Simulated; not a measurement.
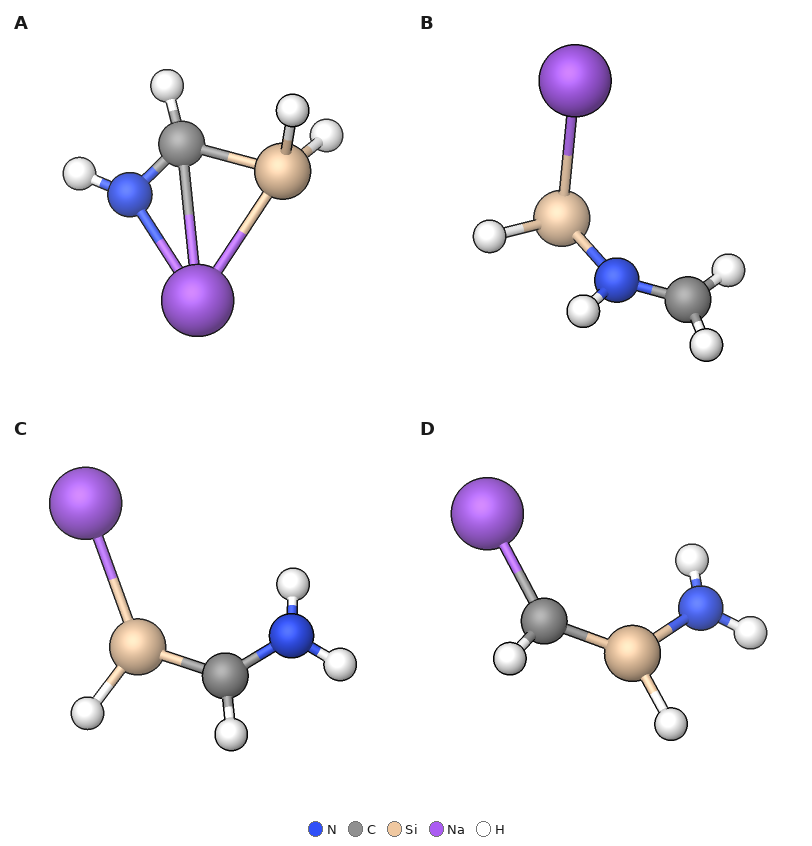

4 stationary structures of one formula. Geometries: PBE0-D4/def2-TZVP. Electronic energies: RHF-CCSD(T) (frozen core)/def2-TZVPP, without zero-point energy. No frequency run is at hand to confirm each as a minimum. Each is one conformer, not always the lowest.

Which structure is the most stable?

Answer. A is lowest (Cs); D lies 59.3 kJ/mol above it, C lies 95.3 kJ/mol above it (C1), B lies 127.2 kJ/mol above it (C1).

Timing: 4 timed runs behind this (CCSD(T)/def2-TZVPP; inputs of 8 atoms) took 71 to 88 s of wall time each, on 2 threads of Arm Neoverse V2. The hosts were shared with other jobs. The program was a development build.
